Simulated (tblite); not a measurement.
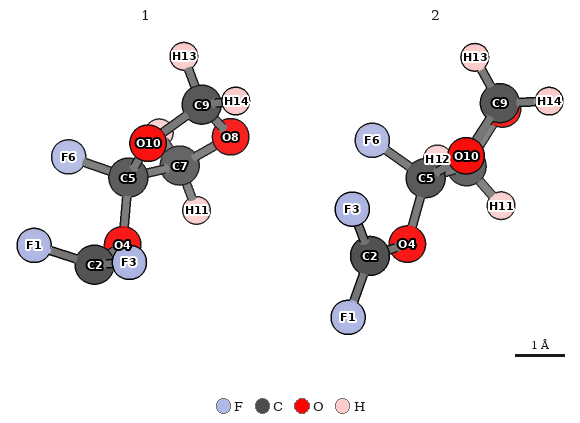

Two geometries of C4H4F3O3 (multiplicity 2), drawn at one scale. One is the start of a relaxation, the other its converged end. The picture is a ball-and-stick view, seen from a free direction.

Computed with GFN2-xTB geometry optimisation, gas phase (tblite). 

### Which of the two is the end point?

Structure 1 is the relaxed one. The energy falls by 72.8 kJ/mol in 149 geometry steps. The largest move after the best rigid fit is that of F3, 1.80 Å. Largest moves by element: F 1.80 Å, O 0.80 Å, H 0.68 Å, C 0.35 Å. Near-neighbour distances that change, for instance: C5–O10 1.424 → 1.361 Å, C2–O4 1.368 → 1.321 Å, C5–C7 1.509 → 1.543 Å, O8–C9 1.424 → 1.391 Å. Bond angles that change, for instance: F1–C2–F3 118.8° → 109.2°, C2–O4–C5 112.1° → 120.2°, F3–C2–O4 122.6° → 117.5°. Among other motions, torsion angles change about C7–O8 by about 50°, C5–C7 by about 50°, O8–C9 by about 30°. The run took 3.5 s on 1 thread of AMD EPYC, on a shared host.
